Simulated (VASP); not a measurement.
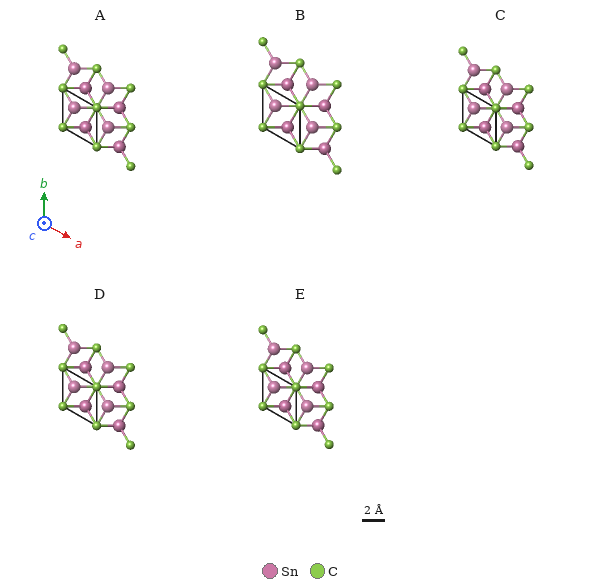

5 geometries from one relaxation of solid Sn2C (a generated structure, set up in P-3m1), in shuffled order. A ball-and-stick model of the cell of the calculation, repeated 2 × 2 × 1 with one cell outlined, seen along the c axis.

The run lets cell and atoms move.

These are results of VASP 6.6.1, Kohn-Sham DFT of a periodic cell, PBE, VASP PAW PBE potentials, recommended, not measurements. (plane-wave cutoff 520 eV; k-point mesh 6 × 6 × 4; occupations gaussian; smearing width 0.15 eV; no spin polarisation)

Order the frames from highest to lowest energy.

B, A, D, E, C. They are steps 0, 1, 5, 7, 14, at +238 meV per atom, +46.7 meV per atom, +22.2 meV per atom, +11.2 meV per atom relative to the last. The largest moves relative to the cell, 0.072 Å, are those of Sn atoms. C stays in place. The drawn cell changes as follows: a = b 3.922 → 3.496 Å (−10.9 %), c 5.396 → 5.560 Å (+3.0 %); the volume changes by −18.2 %. Near-neighbour distances that change, for instance: C–Sn 2.659 → 2.436 Å. Among the angles between lasting bonds that change: Sn–C–Sn 85.0° → 88.3°, C–Sn–C 95.0° → 91.7°, Sn–C–Sn 95.0° → 91.7°. The space group stays P-3m1 (No. 164). The energy falls by 238 meV per atom in 14 geometry steps. Largest force component: 1.1 eV/Å at the start, 0.021 eV/Å at the end. Pressure: −10.76 GPa at the start and −0.36 GPa at the end. The volume changes by over a tenth within one run on a fixed set of plane waves, so the end point should be relaxed again from the new cell.

Limits of the set-up: without a dispersion correction the spacing of layers or molecules that only dispersion holds together is unreliable.

Timing: the PBE cell relaxation behind this (3 atoms in its input) needed 2 min of wall time on one MPI rank of Intel Xeon Platinum 8259CL (Skylake/Cascade Lake). The command was `mpirun -np 1 vasp_std > vasp.out`. The host was shared, so the time is rough.
